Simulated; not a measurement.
# Electron transmission: C₂ in line between two Ag chains

The transmission of C₂ in line between two Ag chains, at zero bias (PBE). The grey steps count the channels that the perfect lead has open at each energy, the most that could pass. Both spins are treated alike.

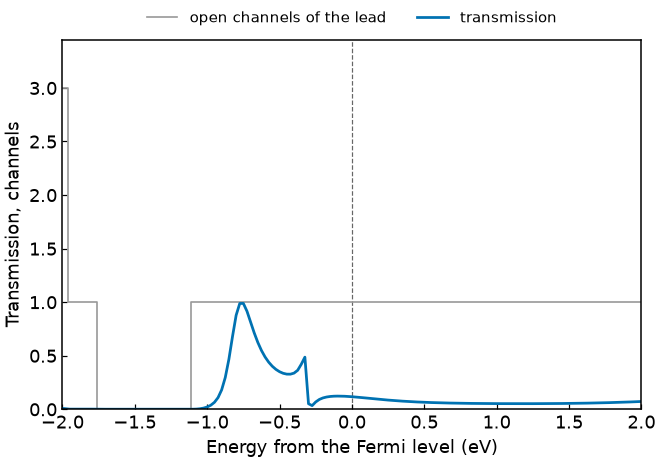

At the Fermi level the lead offers one channel for each spin, of which 0.117 gets through. That makes a conductance of 0.117 G₀ (G₀ = 2e²/h). The leads are straight, evenly spaced chains, which a free chain of such atoms needn't be. Between the leads the chain isn't straight: an atom stands 0.7 Å off the axis.

Values given without a source come from calculations.

Cost of the run (SCF and transmission, PBE, Ag7C, 16 atoms, k-mesh 1×1×2, cutoff 420 eV): 1.8 min of wall time on 4 threads of Arm Neoverse V1, shared host.
